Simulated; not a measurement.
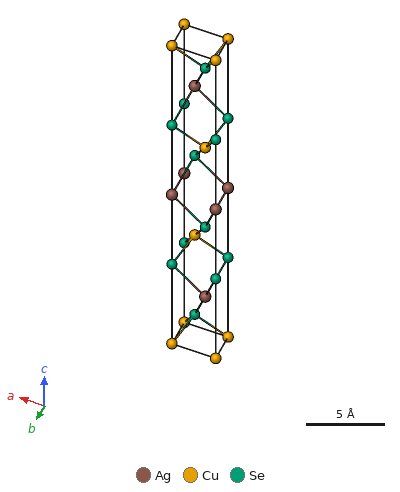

*The structure (ball-and-stick view of the cell 3 times as large as that of the calculation, set on its symmetry axes, seen at an oblique angle). An atom can appear more than once, as a periodic image.*

Near neighbours in the periodic cell (some may lie outside the picture): Ag has 6 Se at 3.00 Å; Cu has 6 Se at 2.58 Å; Se has 3 Ag at 3.00 Å and 3 Cu at 2.58 Å.

**Single-point calculation of CuAgSe2 (part 1 of 2)**

- system: CuAgSe2 (4 atoms in the cell)
- method: DFT PBE+U, scalar-relativistic, plane waves, PAW, Ueff = 4 eV on Cu atom 2 d, spin-polarised

The structure was built on a prototype by a generator; it need not be a known phase. It belongs to a series of runs on one base structure; here: random orbitals: pairs, high filling. Figures and captions count atoms from 1; the log counts them from 0 in places.

What the program printed
```
Warning: crystal.symmetry: narrowed to the stabiliser of the occupation matrices — unitary ops 12 → 2; lowered by the specified shell (site 1, l: d); largest admitted image defect 4.4e-16, smallest excluded 5.4e-1 — at a splitting's scale: the group the occupation matrices' own texture admits
basis.fft_grid_basis auto: the FFT boxes are laid along the combinations [[1, 0, -1], [0, 1, -1], [0, 0, 1]] of the cell's own vectors, 3.782, 3.782 and 7.205 Å long. The dense box has 27×27×50 points. Along the cell's own vectors, as sized, it would have 50×50×50, 3.43 times as many. Of the 12 symmetry operations that the crystal satisfies within crystal.symmetry.tolerance (time reversal apart; of a slab, those that keep its plane) the dense box along the cell's own vectors carries 12, and the one as laid loses 8 of those. basis.fft_grid_basis: typed keeps the cell's own vectors: state it where this run's energies or levels are differenced outside the engine with another run's, or held beside a run that keeps those vectors.
Ag: projections on atomic orbitals take those of the free atom [Ar 3d10] 4s2 4p6 4d10 5s1, of charge +0.00 (hamiltonian.pseudopotentials.projection_atoms); the dataset's partial waves leave at most 1.2e-5 of an orbital's norm unspanned inside its sphere
Cu: projections on atomic orbitals take those of the free atom [Ne] 3s2 3p6 3d10 4s1, of charge +0.00 (hamiltonian.pseudopotentials.projection_atoms); the dataset's partial waves leave at most 2.0e-6 of an orbital's norm unspanned inside its sphere
Se: projections on atomic orbitals take those of the free atom [Ar] 3d10 4s2 4p4, of charge +0.00 (hamiltonian.pseudopotentials.projection_atoms); the dataset's partial waves leave at most 2.3e-6 of an orbital's norm unspanned inside its sphere
Engine: dft, x86_64-unknown-linux-gnu
Pseudopotentials: kind: paw
Pseudopotential: Ag, paw, valence charge 19, recommended cutoff 420 eV (normal), Ag.paw
Pseudopotential: Cu, paw, valence charge 19, recommended cutoff 420 eV (normal), Cu.paw
Pseudopotential: Se, paw, valence charge 16, recommended cutoff 420 eV (normal), Se.paw
Functional definition: PBE
  parameter kappa = 0.804
  parameter beta = 0.06672455060314922
  exchange = pbe_x(kappa = kappa, mu = beta*pi^2/3)
  correlation = pbe_c(beta = beta)
Crystal: 4 atoms, lattice volume = 85.060 Å³
Basis set: ecut = 420 eV, 1667 PW (Γ), FFT grids on a1−a3, a2−a3, a3, exchange–correlation on 54×54×100 points (8 copies of the dense FFT grid, shifted against one another)
Bands: 44, of which v1, the nominal top of the filled ones, is band 35 counted from 1 (34 counted from 0)
Symmetry: 2 space group operations
k-points: 112 of 216
Non-local potential: Ag, projectors of the file, l = 0: 3, l = 1: 2, l = 2: 2, l = 3: 1
Non-local potential: Cu, projectors of the file, l = 0: 3, l = 1: 2, l = 2: 3, l = 3: 1
Non-local potential: Se, projectors of the file, l = 0: 2, l = 1: 2, l = 2: 3, l = 3: 1
PAW form: soft (Blöchl's): semilocal exchange-correlation on the pseudo side does not see the compensation charge
PAW one-centre angular grid: Ag, 590 points (default); XC on 64 Gauss nodes
PAW one-centre angular grid: Cu, 590 points (default); XC on 64 Gauss nodes
PAW one-centre angular grid: Se, 590 points (default); XC on 64 Gauss nodes
Initial density: superposition of atomic densities (chi_scale 0.1, normalization cell)
Starting moments: Σ|m| = 2 μB on 1 of 4 sites
Initial wavefunctions: pseudopotential atomic-orbital guess
Functional: x = pbe(κ = 0.804, μ = 0.2195149727645171), c = pbe(β = 0.06672455060314922)
SCF iter   1: F=—  HF=-25154.048586 eV  |F-HF|=—  |Δ(HF+E_count)|=         —  Δρ=1.16e-1 (↑1.09e-1 ↓1.16e-1)  dr2=3.82e1  dr2_m=2.74e-1  M=2.007 μB ∫|m|=2.028 μB  β_m=1.00  ethr=3.10e-3  ⟨swp⟩=5.7  Hψ=33811  notcnv=0  defer=4
preconditioner: auto → Kerker (q_TF=auto, 2.641 Å⁻¹)  [metal: Δε(μ)=0.027 eV  Ē_g=10.053 eV  σ=0.050 eV  W_gap=0.29  n_scr=28 (ndim 8)  ℏωp=23.5 eV  f_vac=0.024  D(μ)=0.19/eV (n_scr^D=0)]
spin=Collinear: Kerker preconditioning applied to the charge; magnetization (m = ρ↑ − ρ↓) channel mixes plain (no charge-response kernel on spin).
SCF iter   2: F=—  HF=-25150.744077 eV  |F-HF|=—  |Δ(HF+E_count)|=    3.30e0  Δρ=1.46e-1 (↑5.11e-2 ↓1.46e-1)  dr2=6.60e0  dr2_m=7.15e0  M=0.265 μB ∫|m|=0.314 μB  β_m=0.30  ethr=3.10e-3  ⟨swp⟩=3.3  Hψ=25434  notcnv=0  defer=746
SCF iter   3: F=—  HF=-25149.824283 eV  |F-HF|=—  |Δ(HF+E_count)|=   9.20e-1  Δρ=4.74e-2 (↑4.74e-2 ↓1.74e-2)  dr2=3.75e0  dr2_m=2.25e-1  M=1.199 μB ∫|m|=1.236 μB  β_m=0.30  ethr=3.10e-3  ⟨swp⟩=2.8  Hψ=21198  notcnv=0  defer=679
SCF iter   4: F=—  HF=-25149.763519 eV  |F-HF|=—  |Δ(HF+E_count)|=   6.08e-2  Δρ=9.02e-2 (↑2.93e-2 ↓9.02e-2)  dr2=2.59e0  dr2_m=2.72e0  M=0.297 μB ∫|m|=0.357 μB  β_m=0.30  ethr=3.10e-3  ⟨swp⟩=2.1  Hψ=14528  notcnv=0  defer=550
SCF iter   5: F=—  HF=-25149.729633 eV  |F-HF|=—  |Δ(HF+E_count)|=   3.39e-2  Δρ=3.21e-2 (↑2.75e-2 ↓3.21e-2)  dr2=9.77e-2  dr2_m=6.78e-1  M=0.456 μB ∫|m|=0.563 μB  β_m=0.30  ethr=3.10e-3  ⟨swp⟩=2.0  Hψ=15790  notcnv=0  defer=654
SCF iter   6: F=—  HF=-25149.801511 eV  |F-HF|=—  |Δ(HF+E_count)|=   7.19e-2  Δρ=3.53e-2 (↑1.84e-2 ↓3.53e-2)  dr2=3.18e-1  dr2_m=5.58e-1  M=0.377 μB ∫|m|=0.459 μB  β_m=0.30  ethr=1.40e-4  ⟨swp⟩=2.1  Hψ=13830  notcnv=0  defer=610
SCF iter   7: F=—  HF=-25149.821085 eV  |F-HF|=—  |Δ(HF+E_count)|=   1.96e-2  Δρ=2.76e-2 (↑1.24e-2 ↓2.76e-2)  dr2=2.39e-1  dr2_m=3.10e-1  M=0.365 μB ∫|m|=0.439 μB  β_m=0.30  ethr=1.40e-4  ⟨swp⟩=2.0  Hψ=12235  notcnv=0  defer=607
Mixer restart at iter 7: flushing history
spin-set hold released at iteration 7 (site moments contracting): the magnetisation degrees of freedom join the quasi-Newton model from the next iteration; the mixer history was flushed
SCF iter   8: F=—  HF=-25149.823463 eV  |F-HF|=—  |Δ(HF+E_count)|=   2.38e-3  Δρ=1.24e-2 (↑1.24e-2 ↓5.97e-3)  dr2=3.07e-2  dr2_m=6.03e-2  M=0.423 μB ∫|m|=0.531 μB  β_m=0.36  ethr=1.40e-4  ⟨swp⟩=2.0  Hψ=15864  notcnv=0  defer=619
SCF iter   9: F=—  HF=-25149.831737 eV  |F-HF|=—  |Δ(HF+E_count)|=   8.27e-3  Δρ=1.55e-2 (↑5.73e-3 ↓1.55e-2)  dr2=1.03e-1  dr2_m=8.67e-2  M=0.367 μB ∫|m|=0.448 μB  β_m=0.53  ethr=4.38e-5  ⟨swp⟩=2.0  Hψ=20511  notcnv=0  defer=631
SCF iter  10: F=—  HF=-25149.830056 eV  |F-HF|=—  |Δ(HF+E_count)|=   1.68e-3  Δρ=1.69e-3 (↑1.37e-3 ↓1.69e-3)  dr2=5.29e-3  dr2_m=1.29e-4  M=0.388 μB ∫|m|=0.493 μB  β_m=0.78  ethr=4.38e-5  ⟨swp⟩=2.0  Hψ=15748  notcnv=0  defer=634
SCF iter  11: F=—  HF=-25149.829866 eV  |F-HF|=—  |Δ(HF+E_count)|=   1.90e-4  Δρ=1.18e-3 (↑3.51e-4 ↓1.18e-3)  dr2=1.54e-3  dr2_m=1.56e-4  M=0.384 μB ∫|m|=0.492 μB  β_m=0.89  ethr=7.55e-6  ⟨swp⟩=1.8  Hψ=12281  notcnv=0  defer=633
SCF iter  12: F=—  HF=-25149.829749 eV  |F-HF|=—  |Δ(HF+E_count)|=   1.17e-4  Δρ=1.09e-3 (↑2.67e-4 ↓1.09e-3)  dr2=1.50e-3  dr2_m=1.40e-4  M=0.377 μB ∫|m|=0.480 μB  β_m=0.95  ethr=2.20e-6  ⟨swp⟩=2.0  Hψ=11782  notcnv=0  defer=633
SCF iter  13: F=—  HF=-25149.829791 eV  |F-HF|=—  |Δ(HF+E_count)|=   4.21e-5  Δρ=1.12e-3 (↑2.91e-4 ↓1.12e-3)  dr2=1.43e-3  dr2_m=1.43e-4  M=0.377 μB ∫|m|=0.479 μB  β_m=0.95  ethr=2.14e-6  ⟨swp⟩=1.0  Hψ=9234  notcnv=0  defer=633
Mixer restart at iter 13: flushing history
SCF iter  14: F=—  HF=-25149.837556 eV  |F-HF|=—  |Δ(HF+E_count)|=         —  Δρ=1.01e-3 (↑2.27e-4 ↓1.01e-3)  dr2=1.14e-3  dr2_m=1.26e-4  M=0.377 μB ∫|m|=0.479 μB  β_m=0.95  ethr=2.04e-6  ⟨swp⟩=1.0  Hψ=9223  notcnv=0  defer=633
SCF iter  15: F=—  HF=-25153.068562 eV  |F-HF|=—  |Δ(HF+E_count)|=    3.23e0  Δρ=3.49e-2 (↑3.33e-3 ↓3.49e-2)  dr2=8.62e-1  dr2_m=2.62e-1  M=0.100 μB ∫|m|=0.139 μB  β_m=0.09  ethr=1.62e-6  ⟨swp⟩=2.5  Hψ=18432  notcnv=0  defer=633
SCF iter  16: F=—  HF=-25153.061542 eV  |F-HF|=—  |Δ(HF+E_count)|=   7.02e-3  Δρ=2.93e-2 (↑4.92e-3 ↓2.93e-2)  dr2=5.60e-1  dr2_m=2.15e-1  M=0.107 μB ∫|m|=0.142 μB  β_m=0.11  ethr=1.62e-6  ⟨swp⟩=2.4  Hψ=19973  notcnv=0  defer=666
SCF iter  17: F=—  HF=-25153.083939 eV  |F-HF|=—  |Δ(HF+E_count)|=   2.24e-2  Δρ=2.84e-2 (↑2.86e-3 ↓2.84e-2)  dr2=5.91e-1  dr2_m=1.77e-1  M=0.101 μB ∫|m|=0.132 μB  β_m=0.18  ethr=1.62e-6  ⟨swp⟩=2.0  Hψ=18560  notcnv=0  defer=682
SCF iter  18: F=—  HF=-25153.056054 eV  |F-HF|=—  |Δ(HF+E_count)|=   2.79e-2  Δρ=1.18e-2 (↑7.99e-3 ↓1.18e-2)  dr2=6.43e-2  dr2_m=6.84e-2  M=0.117 μB ∫|m|=0.139 μB  β_m=0.64  ethr=1.62e-6  ⟨swp⟩=3.7  Hψ=22677  notcnv=0  defer=682
SCF iter  19: F=—  HF=-25153.167290 eV  |F-HF|=—  |Δ(HF+E_count)|=   1.11e-1  Δρ=5.21e-3 (↑5.21e-3 ↓5.04e-3)  dr2=5.08e-2  dr2_m=1.82e-4  M=0.050 μB ∫|m|=0.057 μB  β_m=0.86  ethr=1.62e-6  ⟨swp⟩=2.7  Hψ=22564  notcnv=0  defer=772
SCF iter  20: F=—  HF=-25153.164947 eV  |F-HF|=—  |Δ(HF+E_count)|=   2.34e-3  Δρ=1.92e-3 (↑1.92e-3 ↓1.36e-3)  dr2=5.29e-3  dr2_m=9.04e-5  M=0.025 μB ∫|m|=0.029 μB  β_m=0.93  ethr=1.62e-6  ⟨swp⟩=2.0  Hψ=18100  notcnv=0  defer=772
SCF iter  21: F=—  HF=-25153.164146 eV  |F-HF|=—  |Δ(HF+E_count)|=   8.01e-4  Δρ=7.84e-4 (↑5.13e-4 ↓7.84e-4)  dr2=1.49e-3  dr2_m=2.14e-5  M=0.010 μB ∫|m|=0.011 μB  β_m=0.97  ethr=1.62e-6  ⟨swp⟩=2.0  Hψ=17172  notcnv=0  defer=772
SCF iter  22: F=—  HF=-25153.164089 eV  |F-HF|=—  |Δ(HF+E_count)|=   5.70e-5  Δρ=5.35e-4 (↑3.44e-4 ↓5.35e-4)  dr2=7.10e-4  dr2_m=1.04e-5  M=0.007 μB ∫|m|=0.008 μB  β_m=0.98  ethr=1.62e-6  ⟨swp⟩=1.0  Hψ=9205  notcnv=0  defer=772
SCF iter  23: F=—  HF=-25153.164014 eV  |F-HF|=—  |Δ(HF+E_count)|=   7.50e-5  Δρ=8.26e-5 (↑8.26e-5 ↓6.83e-5)  dr2=3.54e-5  dr2_m=2.69e-6  M=0.004 μB ∫|m|=0.004 μB  β_m=0.80  ethr=1.01e-6  ⟨swp⟩=2.4  Hψ=13086  notcnv=0  defer=772
SCF iter  24: F=—  HF=-25153.163986 eV  |F-HF|=—  |Δ(HF+E_count)|=   2.80e-5  Δρ=7.31e-5 (↑7.31e-5 ↓4.07e-5)  dr2=1.04e-5  dr2_m=4.34e-7  M=0.001 μB ∫|m|=0.002 μB  β_m=0.90  ethr=5.05e-8  ⟨swp⟩=2.0  Hψ=15232  notcnv=0  defer=772
SCF iter  25: F=—  HF=-25153.163985 eV  |F-HF|=—  |Δ(HF+E_count)|=   7.05e-7  Δρ=1.20e-5 (↑1.20e-5 ↓1.15e-5)  dr2=8.37e-7  dr2_m=5.36e-9  M=0.000 μB ∫|m|=0.000 μB  β_m=0.95  ethr=1.49e-8  ⟨swp⟩=2.0  Hψ=11919  notcnv=0  defer=772
SCF iter  26: F=—  HF=-25153.163985 eV  |F-HF|=—  |Δ(HF+E_count)|=   1.11e-7  Δρ=8.05e-6 (↑8.05e-6 ↓7.65e-6)  dr2=1.96e-7  dr2_m=8.69e-10  M=-0.000 μB ∫|m|=0.000 μB  β_m=0.86  ethr=1.20e-9  ⟨swp⟩=2.0  Hψ=15811  notcnv=0  defer=772
iter 27 did not close the SCF: its close was put off for a magnetic moment that had not settled (scf_convergence_deferred on its scf_iter line)
SCF iter  27: F=-25153.163985 eV  HF=-25153.163985 eV  |F-HF|=9.73e-9  |Δ(HF+E_count)|=   1.54e-8  Δρ=2.83e-6 (↑2.43e-6 ↓2.83e-6)  dr2=3.38e-8  dr2_m=7.72e-10  M=-0.000 μB ∫|m|=0.000 μB  β_m=0.90  ethr=1.43e-10  ⟨swp⟩=8.9  Hψ=37737  notcnv=0
iter 28 did not close the SCF: its close was put off for a magnetic moment that had not settled (scf_convergence_deferred on its scf_iter line)
SCF iter  28: F=-25153.163985 eV  HF=-25153.163985 eV  |F-HF|=1.16e-10  |Δ(HF+E_count)|=   3.83e-9  Δρ=8.26e-7 (↑8.26e-7 ↓7.96e-7)  dr2=2.19e-9  dr2_m=2.69e-10  M=-0.000 μB ∫|m|=0.000 μB  β_m=0.95  ethr=4.83e-11  ⟨swp⟩=2.0  Hψ=27575  notcnv=0
SCF iter  29: F=-25153.163985 eV  HF=-25153.163985 eV  |F-HF|=3.27e-11  |Δ(HF+E_count)|=  9.50e-10  Δρ=3.62e-7 (↑3.62e-7 ↓2.58e-7)  dr2=1.43e-10  dr2_m=5.06e-11  M=-0.000 μB ∫|m|=0.000 μB  ethr=3.13e-12  ⟨swp⟩=1.0  Hψ=23656  notcnv=0
WARN: the starting moments were not kept: the SCF closed with an absolute magnetisation of 3.0e-5 μB, where they sum to 2 μB in size (1 site). That is at most 0.1 of that sum. Measured as dr2_m measures the in/out step, that magnetisation stands 1.2e-10 eV from none, at or under the dr2_threshold of 1.0e-7 eV: it is no larger than a step whose dr2_m would equal this threshold. The system may hold no moment; this SCF shows only that its start led to no more than that. To try another start: raise the starting moments (crystal.atoms[].spin, magnetization.per_species, magnetization.initial_magnetization, or on a non-collinear deck that types none of these the spinor_matrix: blocks that start its atoms; where the total moment is fixed, keep their sum and leave initial_magnetization as it is; typed ones take the place of any that the run laid by itself, positive ones on a crystal's lanthanoids without a Hubbard term where scf.initial_density.shell_occupations: [] is typed) or, if the notice of its spin-set hold's release reads "site moments contracting" or "site moments show no strong build", lengthen the hold (scf.mixing.spin_hold: { on: { confirm: 4 } }). Each may lead to a state that holds a moment. A second SCF, from the converged charge density, with the starting moments and any scf.initial_density.shell_occupations laid on it anew, would have followed, and was not run: the deck does not ask for one (magnetization.retry_lost_moments is false, the default). To let it run, set magnetization.retry_lost_moments: true and run the deck again, where that key's refused combinations let it; where memory then withholds it, that run's warning says so.
WARN: hamiltonian.hubbard: on 1 of 2 specified blocks the occupation matrix of this SCF's result fails the test of the specified filling. At site 1 ↓ (sites count from 0 in the list of atoms of the cell that this SCF solves) the least filled combination of the orbitals specified full has occupation 0.938, and the fullest combination of the orbitals specified empty has occupation 0.995; the filling counts as kept where the first is at least 0.75 and exceeds the second by more than 0.25. The state of this SCF's result may not hold the specified filling, though these bounds can also misjudge a state that does. This warning does not say which state is lower in energy, or whether the specified filling is a self-consistent state at all; see hamiltonian.hubbard.sites[].starting_ns, Limitations, and scf.initial_density.shell_occupations in the input reference
SCF 1 converged in 29 iterations: F = -25153.163985 eV  dr2 = 1.43e-10
  greatest PAW one-centre occupation: 1.000 electrons in one spin orbital (limit 2), on the Ag atom at site 0 (counted from 0), in its partial waves of l = 0
```

Run time: the run behind this (4 atoms in its input) took 19 s of wall time on 2 threads of AMD EPYC 9R45 (Zen 5), with a peak memory of 1.1 GiB. The command was `dft run input.yaml --threads 2 --pin off --max-ram 3072MiB --backend cpu --events-out ev --progress --plain --runs-dir out`. The host was shared, and the program was a development build.
